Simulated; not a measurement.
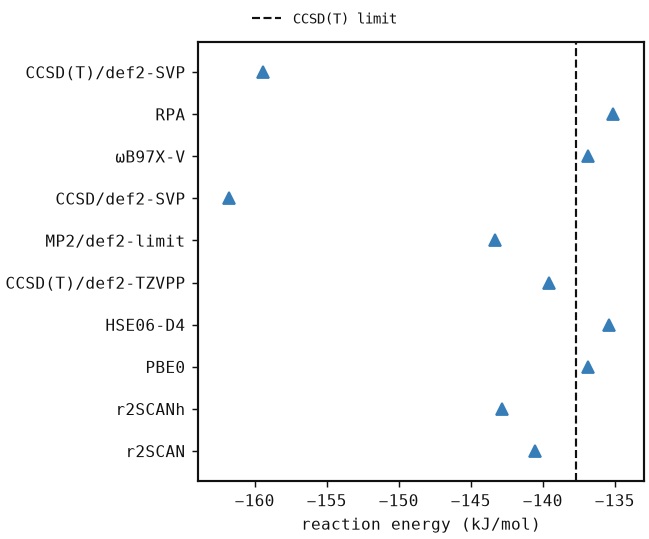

Electronic reaction energy of BSiH₃OF₂ (O[SiH2]B(F)F) + NH₃ (N) → BNH₂F₂ (NB(F)F) + SiH₄O (O[SiH3]) (SMILES in brackets) at several levels (functionals in def2-TZVPP unless a basis is named), isolated molecules at PBE0-D4 triple-zeta geometries, minima by their frequencies, no zero-point or thermal terms. The line is frozen-core CCSD(T) at the basis limit (MP2 extrapolated from triple and quadruple zeta, plus CCSD(T) less MP2 in a smaller set). RPA holds a correlation term that converges slowly with the basis, so part of the distance to the limit is basis error. No dispersion term is added to PBE0, r2SCANh and r2SCAN. The distance of CCSD(T)/def2-SVP, CCSD/def2-SVP and CCSD(T)/def2-TZVPP to the limit includes basis error.

### What do zero-point energy and temperature add?

Zero-point change 0.4 kJ/mol; at 298.15 K and 1 bar the CCSD(T) limit plus thermal terms gives an enthalpy of reaction of −141.5 and a free energy of −139.1 kJ/mol (harmonic PBE0-D4 modes, ideal gas).

### Give the values.

```tsv
level	kJ/mol	less CCSD(T) limit
CCSD(T)/def2-SVP	−159.4	−21.8
RPA	−135.1	2.6
ωB97X-V	−136.9	0.8
CCSD/def2-SVP	−161.8	−24.1
MP2/def2-limit	−143.3	−5.7
CCSD(T)/def2-TZVPP	−139.6	−1.9
HSE06-D4	−135.4	2.2
PBE0	−136.9	0.8
r2SCANh	−142.8	−5.2
r2SCAN	−140.5	−2.9
CCSD(T) limit	−137.7	0.0
```

Caveats: one conformer of each flexible molecule.
